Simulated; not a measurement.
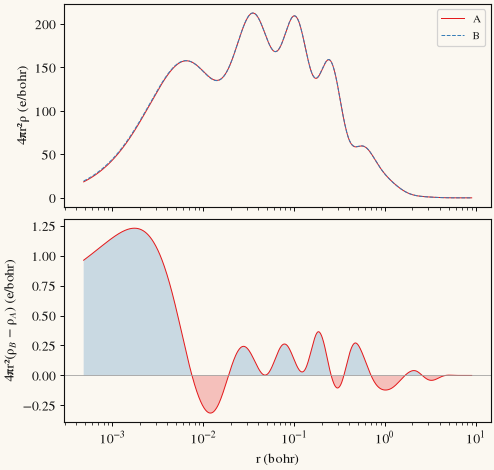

Rf²⁺ (Z = 104, 102 electrons) in [Rn] 5f14 7s2 was computed by two methods: HCTH/407; TASK exchange + PW92. Both runs are scalar-relativistic, spin-polarised and spherical. Computed with the in-house radial solver.

The plot shows both radial densities and the radial density of run B less that of run A; on the logarithmic r axis, areas aren't charges.

A is TASK exchange + PW92 and B is HCTH/407.

Question: Where does the charge move between the methods?

Answer: B holds 0.13 electrons more than A where the difference is positive (most at r = 0.0018 bohr) and as many fewer where it is negative (most at r = 0.012 bohr), out of 102 electrons.

Of two timed runs behind this, the shorter took 0.36 s of wall time and the longer 0.46 s, on one thread (processor not recorded).
